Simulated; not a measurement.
# NaCuH3: one candidate of a structure search

Aim: relax a trial structure of NaCuH3 and see where it ends.

Computed with an electronic-structure code (DFT PBE, scalar-relativistic, plane waves, PAW, unless a step's input says otherwise).

## 1. The system as given

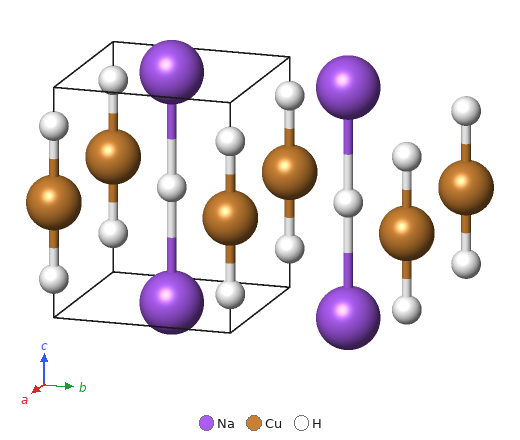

Start, viewed slightly off an axis; sodium purple, copper orange, hydrogen white. 1×2×1 cells are drawn. Atoms on the faces are drawn again on the opposite ones.

As a file:

```cif
data_structure
_symmetry_space_group_name_H-M 'P4/mmm'
_symmetry_Int_Tables_number 123
_cell_length_a 3.7615
_cell_length_b 3.7615
_cell_length_c 4.8183
_cell_angle_alpha 90.000
_cell_angle_beta 90.000
_cell_angle_gamma 90.000
_cell_volume 68.17
loop_
_atom_site_label
_atom_site_type_symbol
_atom_site_symmetry_multiplicity
_atom_site_Wyckoff_symbol
_atom_site_fract_x
_atom_site_fract_y
_atom_site_fract_z
_atom_site_occupancy
Na1 Na 1 c 0.50000 0.50000 0.00000 1
Cu1 Cu 1 b 0.00000 0.00000 0.50000 1
H1 H 2 g 0.00000 0.00000 0.16795 1
H2 H 1 d 0.50000 0.50000 0.50000 1
```

Recipe of the guess: random cell by space group and Wyckoff sites (P4/mmm, No. 123). The dimensions are guesses.

## 2. A first look at the guess

File input.yaml:

```yaml
crystal:
  lattice:
    - [3.76150877, 0.0, 0.0]
    - [0.0, 3.76150877, 0.0]
    - [0.0, 0.0, 4.8183278]
  atoms:
    - { symbol: Na, position: [0.5, 0.5, 0.0] }
    - { symbol: Cu, position: [0.0, 0.0, 0.5] }
    - { symbol: H, position: [0.0, 0.0, 0.16795381] }
    - { symbol: H, position: [0.0, 0.0, 0.83204619] }
    - { symbol: H, position: [0.5, 0.5, 0.5] }
basis:
  ecutwfc: 420
kpoints:
  mp_grid: { grid: [4, 4, 4] }
hamiltonian:
  xc: pbe
scf:
  occupations: { method: gaussian, width: 0.1 }
  lower_state_search: "off"
output:
  forces: true
  stress: true
  eigenvalues: true
```

Started as:

```sh
> dft run input.yaml --threads 1 --pin off --max-ram 2048MiB --backend cpu --events-out ev --progress --plain --runs-dir out
```

Log, shortened:

```text
Warning: RAYON_NUM_THREADS=1 ignored (pool sized by the plan → 1); use --threads N
[...]
Pseudopotentials: kind: paw
Pseudopotential: Na, paw, valence charge 9, recommended cutoff 420 eV (normal), Na.paw
Pseudopotential: Cu, paw, valence charge 19, recommended cutoff 420 eV (normal), Cu.paw
Pseudopotential: H, paw, valence charge 1, recommended cutoff 420 eV (normal), H.paw
Functional definition: PBE
[...]
Crystal: 5 atoms, lattice volume = 68.174 Å³
Basis set: ecut = 420 eV, 1329 PW (Γ), exchange–correlation on 54×54×72 points (8 copies of the dense FFT grid, shifted against one another)
Bands: 21, of which v1, the nominal top of the filled ones, is band 16 counted from 1 (15 counted from 0)
Symmetry: 16 space group operations
[...]
Fermi energy:    2.284233 eV
[...]
--- Forces (eV/Å), atoms counted from 1 ---
  atom   1  Na     0.00000000    -0.00000000     0.00000000
  atom   2  Cu    -0.00000000     0.00000000     0.00000000
  atom   3  H      0.00000000     0.00000000     0.45060763
  atom   4  H      0.00000000     0.00000000    -0.45060763
  atom   5  H      0.00000000    -0.00000000     0.00000000
[...]
--- Stress (GPa, compression-positive) ---
       -7.806680       0.000000       0.000000
        0.000000      -7.806680       0.000000
        0.000000       0.000000      -2.635220
  P = ⅓ Tr σ = -6.0829 GPa (-60.829 kbar)
--- Band table (eV; the first three rows and the last of 18) ---
  k-point 0: bands = ["-109.4019", "-67.0575", "-66.6359", "-66.6359", "-49.4450", "-21.3661", "-21.3661", "-21.3234", "-4.0275", "-0.9851", "0.5162", "0.5162", "0.6217", "0.8543", "1.5054", "2.6287", "7.2420", "8.7200", "8.7200", "10.3480"]
[...]
```

Run time: 1.1 s. Hardware: 1 thread of Intel Xeon 6975P-C (Granite Rapids), shared host; peak memory 0.46 GiB.

From the probe: pressure -6.1 GPa, largest force 0.45 eV/Å, gap on this mesh none (metal). A cheap, loose relaxation comes first.

## 3. Coarse relaxation

input.yaml: that of step 2 with these lines changed.

```diff
@@ -24 +24,6 @@
   eigenvalues: true
+relax:
+  adjacent_minimum: "off"
+  f_tol: 0.04
+  max_steps: 70
+  cell: { stress_tol: 0.4 }
```

Started as:

```sh
> dft run input.yaml --threads 1 --pin off --max-ram 2048MiB --backend cpu --events-out ev --progress --plain --runs-dir out
```

Log:

```text
Warning: RAYON_NUM_THREADS=1 ignored (pool sized by the plan → 1); use --threads N
Engine: dft, x86_64-unknown-linux-gnu
[... 5 set-up lines as earlier in the session ...]
  parameter kappa = 0.804
  parameter beta = 0.06672455060314922
  exchange = pbe_x(kappa = kappa, mu = beta*pi^2/3)
  correlation = pbe_c(beta = beta)
Crystal: 5 atoms, lattice volume = 68.174 Å³
Basis set: ecut = 420 eV, 1329 PW (Γ), exchange–correlation on 54×54×72 points (8 copies of the dense FFT grid, shifted against one another)
Bands: 21, of which v1, the nominal top of the filled ones, is band 16 counted from 1 (15 counted from 0)
[... 1 set-up line as earlier in the session ...]
Space group: P4/mmm (ITA 123), of the structure as read, at distance tolerance 4.1e-5 Å
k-points: 18 of 64
Non-local potential: Na, projectors of the file, l = 0: 3, l = 1: 2, l = 2: 1
Non-local potential: Cu, projectors of the file, l = 0: 3, l = 1: 2, l = 2: 3, l = 3: 1
Non-local potential: H, projectors of the file, l = 0: 2, l = 1: 1
PAW form: soft (Blöchl's): semilocal exchange-correlation on the pseudo side does not see the compensation charge
PAW one-centre angular grid: Na, 110 points (default); XC on 64 Gauss nodes
PAW one-centre angular grid: Cu, 590 points (default); XC on 64 Gauss nodes
PAW one-centre angular grid: H, 110 points (default); XC on 64 Gauss nodes
Initial density: superposition of atomic densities (neutral atoms: chi_scale 0, normalization atom), corrected by the library's trained network
Initial wavefunctions: pseudopotential atomic-orbital guess
Functional: x = pbe(κ = 0.804, μ = 0.2195149727645171), c = pbe(β = 0.06672455060314922)
SCF iter   1: F=—  HF=-8157.331455 eV  |F-HF|=—  |Δ(HF+E_count)|=         —  Δρ=2.41e-2  dr2=2.83e-1  ethr=1.77e-3  ⟨swp⟩=5.2  Hψ=1685  notcnv=0
preconditioner: auto → LDOS  [metal: Δε(μ)=0.039 eV  Ē_g=7.805 eV  σ=0.100 eV  W_gap=0.22  n_scr=18 (ndim 8)  ℏωp=17.4 eV  f_vac=0.070  D(μ)=1.29/eV (n_scr^D=6)  β→1.0]
SCF iter   2: F=—  HF=-8157.344834 eV  |F-HF|=—  |Δ(HF+E_count)|=   1.34e-2  Δρ=2.59e-2  dr2=2.38e-1  ethr=9.12e-4  ⟨swp⟩=2.0  Hψ=772  notcnv=0  defer=19
SCF iter   3: F=—  HF=-8157.295456 eV  |F-HF|=—  |Δ(HF+E_count)|=   4.94e-2  Δρ=4.86e-3  dr2=1.76e-2  ethr=7.67e-4  ⟨swp⟩=2.0  Hψ=552  notcnv=0  defer=19
SCF iter   4: F=—  HF=-8157.293658 eV  |F-HF|=—  |Δ(HF+E_count)|=   1.80e-3  Δρ=3.57e-3  dr2=7.47e-3  ethr=5.67e-5  ⟨swp⟩=1.0  Hψ=522  notcnv=0  defer=17
SCF iter   5: F=—  HF=-8157.292927 eV  |F-HF|=—  |Δ(HF+E_count)|=   7.31e-4  Δρ=6.77e-4  dr2=2.11e-4  ethr=2.41e-5  ⟨swp⟩=1.4  Hψ=381  notcnv=0  defer=17
SCF iter   6: F=—  HF=-8157.293002 eV  |F-HF|=—  |Δ(HF+E_count)|=   7.52e-5  Δρ=1.99e-4  dr2=2.37e-5  ethr=6.80e-7  ⟨swp⟩=2.0  Hψ=482  notcnv=0  defer=17
SCF iter   7: F=—  HF=-8157.293068 eV  |F-HF|=—  |Δ(HF+E_count)|=   6.57e-5  Δρ=3.58e-5  dr2=4.69e-7  ethr=7.65e-8  ⟨swp⟩=2.1  Hψ=510  notcnv=0  defer=17
SCF iter   8: F=—  HF=-8157.293068 eV  |F-HF|=—  |Δ(HF+E_count)|=   2.17e-7  Δρ=2.00e-5  dr2=1.83e-7  ethr=3.23e-10  ⟨swp⟩=8.1  Hψ=1641  notcnv=0
SCF iter   9: F=-8157.293068 eV  HF=-8157.293068 eV  |F-HF|=7.59e-9  |Δ(HF+E_count)|=   3.67e-9  Δρ=4.55e-6  dr2=9.23e-9  ethr=3.23e-10  ⟨swp⟩=4.1  Hψ=1151  notcnv=0
SCF 1 converged in 9 iterations: F = -8157.293068 eV  dr2 = 9.23e-9
relax step   1: F+E_penalty+E_count = -8157.29306796 eV  Δ(F+E_penalty+E_count) = +0.000e0 eV  max|allowed force component| = 4.506e-1 eV/Å  Δτ_max = 0.0000 Å  P = -6.083 GPa  Ω = 68.174 Å³  (9 SCF iters, dr2 threshold 1.00e-7 eV, accepted)
Crystal: 5 atoms, lattice volume = 61.829 Å³
Basis set: ecut = 420 eV, 1181 PW (Γ), exchange–correlation on 54×54×72 points (8 copies of the dense FFT grid, shifted against one another)
Initial density: handed on by an earlier stage of this run
Initial wavefunctions: those handed on with the density
iter 1 solved again at ethr=1.97e-3 eV; its pass at ethr=3.10e-3 eV (dr2=6.11e-1 eV) is discarded
SCF iter   1: F=—  HF=-8157.758983 eV  |F-HF|=—  |Δ(HF+E_count)|=         —  Δρ=3.49e-2  dr2=6.11e-1  ethr=1.97e-3  ⟨swp⟩=1.0  Hψ=2305  notcnv=0
preconditioner: auto → Kerker (q_TF=auto, 2.432 Å⁻¹)  [metal: Δε(μ)=0.093 eV  Ē_g=8.114 eV  σ=0.100 eV  W_gap=0.49  n_scr=14 (ndim 8)  ℏωp=18.3 eV  f_vac=0.043  D(μ)=0.56/eV (n_scr^D=0)]
SCF iter   2: F=—  HF=-8157.761254 eV  |F-HF|=—  |Δ(HF+E_count)|=   2.27e-3  Δρ=3.38e-2  dr2=3.78e-1  ethr=1.97e-3  ⟨swp⟩=2.3  Hψ=613  notcnv=0
preconditioner: auto → LDOS  [metal: Δε(μ)=0.029 eV  Ē_g=8.706 eV  σ=0.100 eV  W_gap=0.16  n_scr=14 (ndim 8)  ℏωp=18.3 eV  f_vac=0.051  D(μ)=1.11/eV (n_scr^D=6)  β→1.0]
SCF iter   3: F=—  HF=-8157.659293 eV  |F-HF|=—  |Δ(HF+E_count)|=   1.02e-1  Δρ=4.76e-3  dr2=1.46e-2  ethr=1.22e-3  ⟨swp⟩=2.1  Hψ=705  notcnv=0  defer=16
SCF iter   4: F=—  HF=-8157.656683 eV  |F-HF|=—  |Δ(HF+E_count)|=   2.61e-3  Δρ=4.41e-3  dr2=7.23e-3  ethr=4.72e-5  ⟨swp⟩=2.0  Hψ=489  notcnv=0  defer=16
SCF iter   5: F=—  HF=-8157.656460 eV  |F-HF|=—  |Δ(HF+E_count)|=   2.23e-4  Δρ=8.63e-4  dr2=6.42e-4  ethr=2.33e-5  ⟨swp⟩=2.0  Hψ=459  notcnv=0  defer=16
SCF iter   6: F=—  HF=-8157.656335 eV  |F-HF|=—  |Δ(HF+E_count)|=   1.25e-4  Δρ=4.50e-4  dr2=1.85e-4  ethr=2.07e-6  ⟨swp⟩=1.1  Hψ=415  notcnv=0  defer=17
SCF iter   7: F=—  HF=-8157.656345 eV  |F-HF|=—  |Δ(HF+E_count)|=   1.03e-5  Δρ=8.84e-5  dr2=3.09e-6  ethr=5.95e-7  ⟨swp⟩=1.8  Hψ=413  notcnv=0  defer=17
SCF iter   8: F=-8157.656346 eV  HF=-8157.656346 eV  |F-HF|=4.10e-7  |Δ(HF+E_count)|=   5.96e-7  Δρ=3.78e-5  dr2=5.00e-7  ethr=1.61e-9  ⟨swp⟩=8.7  Hψ=1809  notcnv=0
SCF 2 converged in 8 iterations: F = -8157.656346 eV  dr2 = 5.00e-7
relax step   2: F+E_penalty+E_count = -8157.65634568 eV  Δ(F+E_penalty+E_count) = -3.633e-1 eV  max|allowed force component| = 3.270e-1 eV/Å  Δτ_max = 0.0300 Å  P = -5.758 GPa  Ω = 61.829 Å³  energy of the carried Pulay correction = +3.893e-3 eV  (8 SCF iters, dr2 threshold 5.00e-7 eV, accepted)
Crystal: 5 atoms, lattice volume = 56.323 Å³
Basis set: ecut = 420 eV, 1093 PW (Γ), exchange–correlation on 54×54×72 points (8 copies of the dense FFT grid, shifted against one another)
iter 1 solved again at ethr=1.38e-3 eV; its pass at ethr=3.10e-3 eV (dr2=4.27e-1 eV) is discarded
SCF iter   1: F=—  HF=-8158.096754 eV  |F-HF|=—  |Δ(HF+E_count)|=         —  Δρ=3.06e-2  dr2=4.25e-1  ethr=1.38e-3  ⟨swp⟩=1.0  Hψ=2400  notcnv=0
preconditioner: auto → none  [insulator: Δε(μ)=0.138 eV  Ē_g=8.654 eV  σ=0.100 eV  W_gap=0.67  n_scr=14 (ndim 8)  ℏωp=19.2 eV  f_vac=0.026  D(μ)=0.31/eV (n_scr^D=0)  ε∞_Penn≈5.9]
SCF iter   2: F=—  HF=-8158.293268 eV  |F-HF|=—  |Δ(HF+E_count)|=   1.97e-1  Δρ=5.93e-2  dr2=1.34e0  ethr=1.37e-3  ⟨swp⟩=3.2  Hψ=818  notcnv=0  recentre
preconditioner: auto → LDOS  [metal: Δε(μ)=0.052 eV  Ē_g=9.615 eV  σ=0.100 eV  W_gap=0.29  n_scr=14 (ndim 8)  ℏωp=19.2 eV  f_vac=0.026  D(μ)=0.97/eV (n_scr^D=2)  β→1.0]
SCF iter   3: F=—  HF=-8158.027020 eV  |F-HF|=—  |Δ(HF+E_count)|=   2.66e-1  Δρ=7.23e-3  dr2=2.47e-2  ethr=1.37e-3  ⟨swp⟩=2.9  Hψ=777  notcnv=0  defer=17
SCF iter   4: F=—  HF=-8158.022059 eV  |F-HF|=—  |Δ(HF+E_count)|=   4.96e-3  Δρ=3.07e-3  dr2=3.84e-3  ethr=7.98e-5  ⟨swp⟩=2.1  Hψ=613  notcnv=0  defer=16
SCF iter   5: F=—  HF=-8158.021593 eV  |F-HF|=—  |Δ(HF+E_count)|=   4.66e-4  Δρ=5.86e-4  dr2=1.59e-4  ethr=1.24e-5  ⟨swp⟩=2.1  Hψ=437  notcnv=0  defer=16
SCF iter   6: F=—  HF=-8158.021588 eV  |F-HF|=—  |Δ(HF+E_count)|=   5.13e-6  Δρ=1.44e-4  dr2=9.08e-6  ethr=5.12e-7  ⟨swp⟩=1.9  Hψ=505  notcnv=0  defer=16
SCF iter   7: F=-8158.021587 eV  HF=-8158.021587 eV  |F-HF|=3.97e-8  |Δ(HF+E_count)|=   4.62e-7  Δρ=1.65e-5  dr2=8.41e-8  ethr=1.61e-9  ⟨swp⟩=8.4  Hψ=2098  notcnv=0
SCF 3 converged in 7 iterations: F = -8158.021587 eV  dr2 = 8.41e-8
relax step   3: F+E_penalty+E_count = -8158.02158743 eV  Δ(F+E_penalty+E_count) = -3.652e-1 eV  max|allowed force component| = 1.873e-1 eV/Å  Δτ_max = 0.0340 Å  P = -5.246 GPa  Ω = 56.323 Å³  energy of the carried Pulay correction = +7.593e-3 eV  (7 SCF iters, dr2 threshold 5.00e-7 eV, accepted)
[... 12 lines left out ...]
relax step   4: F+E_penalty+E_count = -8158.34725056 eV  Δ(F+E_penalty+E_count) = -3.257e-1 eV  max|allowed force component| = 6.469e-2 eV/Å  Δτ_max = 0.0216 Å  P = -4.308 GPa  Ω = 51.098 Å³  energy of the carried Pulay correction = +1.142e-2 eV  (7 SCF iters, dr2 threshold 5.00e-7 eV, accepted)
[... 11 lines left out ...]
relax step   5: F+E_penalty+E_count = -8158.58189756 eV  Δ(F+E_penalty+E_count) = -2.346e-1 eV  max|allowed force component| = 2.596e-1 eV/Å  Δτ_max = 0.0003 Å  P = -2.547 GPa  Ω = 46.137 Å³  energy of the carried Pulay correction = +1.538e-2 eV  (6 SCF iters, dr2 threshold 5.00e-7 eV, accepted)
[... 11 lines left out ...]
relax step   6: F+E_penalty+E_count = -8158.66519896 eV  Δ(F+E_penalty+E_count) = -8.330e-2 eV  max|allowed force component| = 7.113e-2 eV/Å  Δτ_max = 0.0469 Å  P = -0.039 GPa  Ω = 43.715 Å³  energy of the carried Pulay correction = +1.744e-2 eV  (6 SCF iters, dr2 threshold 5.00e-7 eV, accepted)
[... 12 lines left out ...]
relax step   7: F+E_penalty+E_count = -8158.67095752 eV  Δ(F+E_penalty+E_count) = -5.759e-3 eV  max|allowed force component| = 9.693e-2 eV/Å  Δτ_max = 0.0201 Å  P = -0.677 GPa  Ω = 44.139 Å³  energy of the carried Pulay correction = +1.708e-2 eV  (6 SCF iters, dr2 threshold 5.00e-7 eV, accepted)
[... 11 lines left out ...]
relax step   8: F+E_penalty+E_count = -8158.67250707 eV  Δ(F+E_penalty+E_count) = -1.550e-3 eV  max|allowed force component| = 5.344e-2 eV/Å  Δτ_max = 0.0140 Å  P = +0.170 GPa  Ω = 43.760 Å³  energy of the carried Pulay correction = +1.740e-2 eV  (6 SCF iters, dr2 threshold 5.00e-7 eV, accepted)
[... 12 lines left out ...]
relax step   9: F+E_penalty+E_count = -8158.67276545 eV  Δ(F+E_penalty+E_count) = -2.584e-4 eV  max|allowed force component| = 9.674e-4 eV/Å  Δτ_max = 0.0051 Å  P = -0.005 GPa  Ω = 43.783 Å³  energy of the carried Pulay correction = +1.738e-2 eV  (6 SCF iters, dr2 threshold 4.45e-7 eV, accepted)
Basis set: ecut = 420 eV, 837 PW (Γ), exchange–correlation on 40×40×72 points (8 copies of the dense FFT grid, shifted against one another)
Initial wavefunctions: pseudopotential atomic-orbital guess (no wavefunctions were taken with the density)
iter 1 solved again at ethr=9.54e-8 eV; its pass at ethr=3.10e-3 eV (dr2=2.96e-5 eV) is discarded
SCF iter   1: F=—  HF=-8158.666381 eV  |F-HF|=—  |Δ(HF+E_count)|=         —  Δρ=9.09e-4  dr2=2.20e-5  ethr=9.54e-8  ⟨swp⟩=3.0  Hψ=2596  notcnv=0
preconditioner: auto → none  [insulator: Δε(μ)=0.260 eV  Ē_g=16.359 eV  σ=0.100 eV  W_gap=0.92  n_scr=16 (ndim 8)  ℏωp=25.7 eV  f_vac=0.000  D(μ)=0.26/eV (n_scr^D=0)  ε∞_Penn≈3.5]
SCF iter   2: F=—  HF=-8158.667410 eV  |F-HF|=—  |Δ(HF+E_count)|=   1.03e-3  Δρ=5.18e-4  dr2=1.88e-5  ethr=7.10e-8  ⟨swp⟩=2.0  Hψ=638  notcnv=0
SCF iter   3: F=—  HF=-8158.667755 eV  |F-HF|=—  |Δ(HF+E_count)|=   3.44e-4  Δρ=1.72e-4  dr2=6.11e-6  ethr=6.07e-8  ⟨swp⟩=2.0  Hψ=512  notcnv=0
SCF iter   4: F=—  HF=-8158.667779 eV  |F-HF|=—  |Δ(HF+E_count)|=   2.40e-5  Δρ=2.30e-5  dr2=2.87e-8  ethr=1.97e-8  ⟨swp⟩=2.0  Hψ=502  notcnv=0
SCF iter   5: F=—  HF=-8158.667763 eV  |F-HF|=—  |Δ(HF+E_count)|=   1.62e-5  Δρ=3.98e-6  dr2=1.25e-9  ethr=9.25e-11  ⟨swp⟩=2.3  Hψ=602  notcnv=0
SCF iter   6: F=-8158.667763 eV  HF=-8158.667763 eV  |F-HF|=2.73e-12  |Δ(HF+E_count)|=   1.85e-8  Δρ=3.90e-7  dr2=3.46e-11  ethr=4.02e-12  ⟨swp⟩=3.0  Hψ=1224  notcnv=0
SCF 10 converged in 6 iterations: F = -8158.667763 eV  dr2 = 3.46e-11
relax step  10: F+E_penalty+E_count = -8158.66776263 eV  Δ(F+E_penalty+E_count) = +5.003e-3 eV  max|allowed force component| = 1.323e-3 eV/Å  Δτ_max = 0.0000 Å  P = -0.034 GPa  Ω = 43.783 Å³  stress off target by 9.67e-2 GPa  SCF on the basis re-selected at this cell (its energy is not comparable with the rows above)  (6 SCF iters)
basis re-selected at this cell: Δ(F+E_penalty+E_count) = +5.003e-3 eV, ΔP = -0.029 GPa vs the last step (what re-selecting the basis moved, of the pressure what is left beyond the Pulay correction that the steps carried, after the strain that the cell walked since its last selection, with what the two solves' SCF thresholds leave and, on support functions, any second-order correction that the steps lacked; it is no measure of the basis error at this ecutwfc). The dense FFT grid was sized anew with the basis: this SCF ran on 20×20×36 points, the steps before it on 27×27×36, so part of this shift can come from that change (see relax.cell in the input reference). This SCF's stress stands 9.67e-2 GPa from its target on what of the cell is left free (relax.cell.stress_tol is 4.00e-1 GPa) and its largest allowed force component is 1.32e-3 eV/Å (relax.f_tol is 4.00e-2 eV/Å): within both
SCF converged after 6 iterations
Free energy (F): -8158.667763 eV
Harris-Foulkes:  -8158.667763 eV  (|F-HF|=2.73e-12)
Internal energy: -8158.666493 eV  (E = F + TS)
E sigma→0 (E₀):  -8158.667128 eV
Entropy (-TS):   -0.001270 eV (-0.254 meV/atom)
Fermi energy:    6.790932 eV
--- Per-component energies (eV) ---
  E_band       = -745.314556
  E_kinetic    = 459.660000
  E_local      = -6760.452142  (includes V_loc(G=0)·N_el)
  E_nonlocal   = 506.009099
  E_hartree    = 2868.934077
  E_xc         = -155.591350
  E_vxc        = -200.658445  (∫ρ·V_xc dr)
  E_paw        = -1924.397275  (= ΣΔE_a)
  E_vpaw       = -487.738361  (= ΣTr[D̂ρ^β])
  E_aug_tail   = -0.003099  (compensation charges beyond the density's cutoff)
  E_ewald      = -3152.825805
  E_smearing   = -0.001270  (= −TS)
  E_closure    = 0.000000  (closes the sum)
  Σ components = -8158.667763   (vs F -8158.667763, Δ=0.00e0)
--- Forces (eV/Å), atoms counted from 1 ---
  atom   1  Na     0.00000000     0.00000000     0.00000000
  atom   2  Cu     0.00000000     0.00000000     0.00000000
  atom   3  H      0.00000000     0.00000000    -0.00132350
  atom   4  H      0.00000000     0.00000000     0.00132350
  atom   5  H      0.00000000     0.00000000     0.00000000
  max |Σ_I F_I| component: 0.00e0 eV/Å
--- Stress (GPa, compression-positive) ---
       -0.096736       0.000000       0.000000
        0.000000      -0.096736       0.000000
        0.000000       0.000000       0.092905
  P = ⅓ Tr σ = -0.0335 GPa (-0.335 kbar)
--- Band table (eV; the first three rows and the last of 18) ---
  k-point 0: bands = ["-106.3699", "-63.9210", "-63.6264", "-63.6264", "-45.4248", "-17.3259", "-17.2631", "-17.2631", "-2.3652", "1.0303", "2.5366", "3.1918", "3.8076", "3.8076", "4.1360", "5.9041", "14.2768", "16.6520", "17.1519", "17.1519", "18.7610"]
  k-point 1: bands = ["-106.3699", "-63.9210", "-63.6265", "-63.6265", "-45.4248", "-17.3269", "-17.2631", "-17.2631", "-2.1242", "0.7309", "1.8972", "3.1925", "3.8071", "3.8071", "4.1360", "7.2952", "13.5818", "16.2552", "17.2872", "17.2872", "18.9196"]
  k-point 2: bands = ["-106.3699", "-63.9211", "-63.6265", "-63.6265", "-45.4248", "-17.3278", "-17.2631", "-17.2631", "-1.7819", "0.1732", "1.6470", "3.1931", "3.8065", "3.8065", "4.1360", "8.8731", "12.2678", "16.6307", "17.4395", "17.4476", "17.4476"]
  k-point 17: bands = ["-106.3685", "-63.9192", "-63.6377", "-63.6377", "-45.3887", "-17.4450", "-17.4450", "-17.2676", "1.3733", "1.8702", "3.3542", "3.3542", "3.5596", "4.4403", "6.9731", "7.7563", "9.1557", "9.1557", "12.6878", "12.6878", "15.0649"]
--- Relaxed structure (9 steps of the walk, 9 accepted, 1 SCFs on fresh bases) ---
  F+E_penalty+E_count = -8158.66776263 eV   max|allowed force component| = 1.323e-3 eV/Å   (the final SCF, on the basis selected at the relaxed cell)
  cell:  # Å, volume = 43.7831 Å³
    - [2.884877160808242, -1.108346995590884e-35, 0.0]
    - [1.6625204933863262e-34, 2.884877160808242, 0.0]
    - [0.0, 0.0, 5.260798770227772]
  atoms:
    - { symbol: Na, position: [0.49999999999999994, 0.49999999999999994, 0.0] }
    - { symbol: Cu, position: [1.609281296184364e-35, 1.760034227922622e-36, 0.49999999999999994] }
    - { symbol: H, position: [1.5827182796052762e-35, -7.65014877477731e-37, 0.201535933612759] }
    - { symbol: H, position: [1.5052167724098195e-35, -2.3900464799631067e-36, 0.7984640663872409] }
    - { symbol: H, position: [0.49999999999999994, 0.49999999999999994, 0.49999999999999994] }
```

Wall time 11 s (1 thread of Intel Xeon 6975P-C (Granite Rapids), shared host); peak memory 0.48 GiB.

Step by step:

```csv
step,energy from step 1 (eV/cell),largest force component (eV/Å),pressure (GPa),volume (Å³)
1,0.0000,0.4506,-6.08,68.17
2,-0.3633,0.3270,-5.76,61.83
3,-0.7285,0.1873,-5.25,56.32
4,-1.0542,0.0647,-4.31,51.10
5,-1.2888,0.2596,-2.55,46.14
6,-1.3721,0.0711,-0.04,43.72
7,-1.3779,0.0969,-0.68,44.14
8,-1.3794,0.0534,0.17,43.76
9,-1.3797,0.0010,0.00,43.78
10,-1.3747,0.0013,-0.03,43.78
```

Step 1 is the start. Step 10 repeats the geometry before it on a plane-wave basis chosen anew for that cell, so its energy need not be comparable with the rows above.

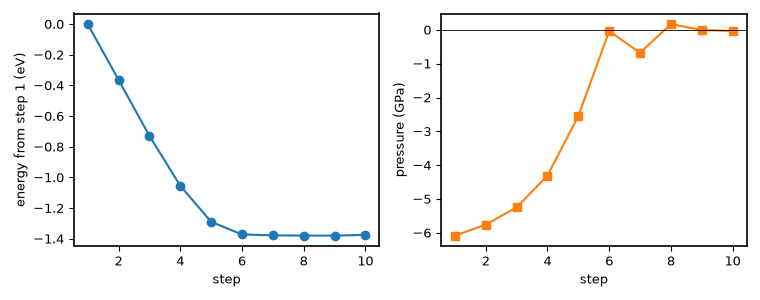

Energy and pressure along the relaxation.

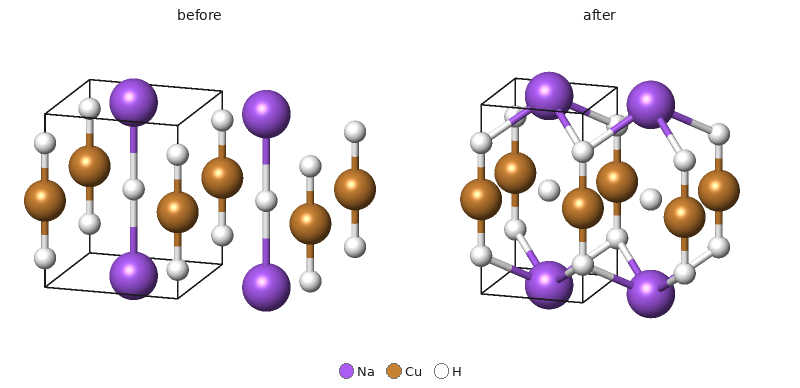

Before and after, at one scale.

|  | before | after | change |
| --- | --- | --- | --- |
| a (Å) | 3.762 | 2.885 | -23.3 % |
| b (Å) | 3.762 | 2.885 | -23.3 % |
| c (Å) | 4.818 | 5.261 | +9.2 % |
| volume (Å³/atom) | 13.63 | 8.76 | -35.8 % |
| shortest distance (Å) | 1.600 | 1.570 | -1.9 % |
| space group (0.01 Å) | P4/mmm | P4/mmm | same |

Forces and stress were held to the start's 16 operations: a distortion of lower symmetry was not tested.

[end of part 1 of 3]
